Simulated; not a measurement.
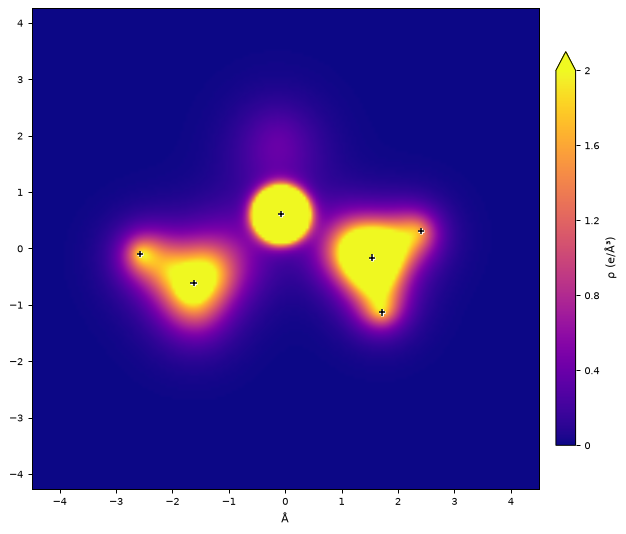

The electron density on a plane through atoms (crosses mark nuclei in the plane).

Theory: RKS PBE0-D4/def2-TZVPP.

Candidates:
A. CH8AlNO
B. FH5OSi2···H2···H2O
C. Cl2H4NSi···NH4

> Which candidate gave the map?

Candidate A: CH8AlNO on the plane of atoms C3, Al1 and N4, which holds Al, C, N and H. Al–N (1.79 Å): the density is about 0.83 e/Å³ at the midpoint. C–Al (1.97 Å): the density is about 0.71 e/Å³ at the midpoint.

Timing: 3 timed runs behind this (PBE0-D4/def2-TZVPP; inputs of 12 to 14 atoms) took 2.3 to 5.5 s of wall time each, on 4 to 8 threads of Arm Neoverse V2 or Intel Xeon at 2.5 GHz. The hosts were shared, and the program was a development build.
